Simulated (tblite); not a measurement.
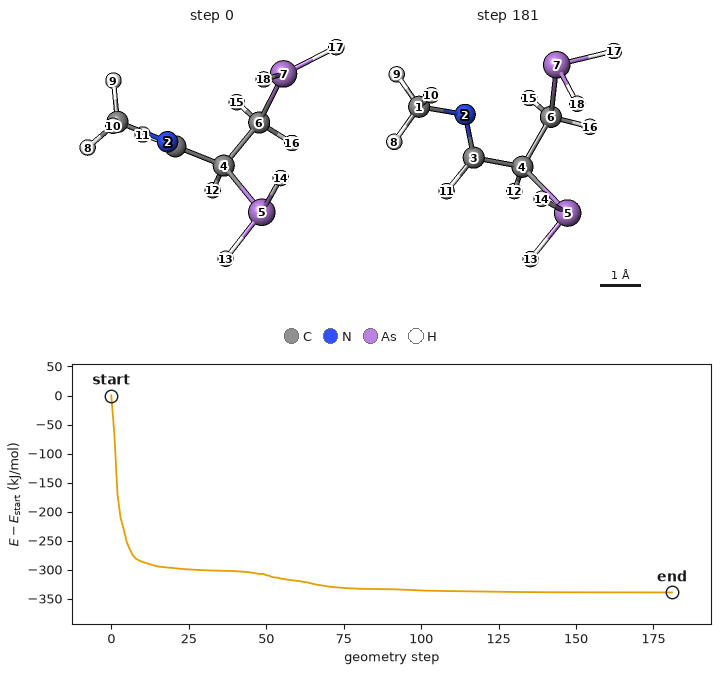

First and last geometry of a relaxation of C₄H₁₁As₂N, with the history of the run. The picture is a ball-and-stick view, seen at a tilt.

Method: GFN2-xTB geometry optimisation, gas phase (tblite 0.8.0). 

What do the curves and the structures tell?

It converged. Over 181 geometry steps the energy falls by 339.2 kJ/mol. The largest move after the best rigid fit is that of H11, 1.69 Å. Largest moves by element: H 1.69 Å, N 0.90 Å, As 0.68 Å, C 0.46 Å. Some distances before and after: N2–As7 3.596 → 2.669 Å, As5–As7 3.597 → 3.791 Å, C6–As7 1.907 → 1.982 Å, As5–H14 1.572 → 1.502 Å. Bond angles that change, for instance: H17–As7–H18 117.8° → 88.0°, C6–As7–H17 118.8° → 93.8°, H13–As5–H14 113.1° → 88.6°. Among other motions, groups turn about C3–C4 by about 80°, C1–N2 by about 50°.

The GFN2-xTB geometry optimisation behind this (18 atoms in its input) took 1.1 s of wall time on one thread of Arm Neoverse V2, with a peak memory of 0.17 GiB. The host was shared with other jobs.
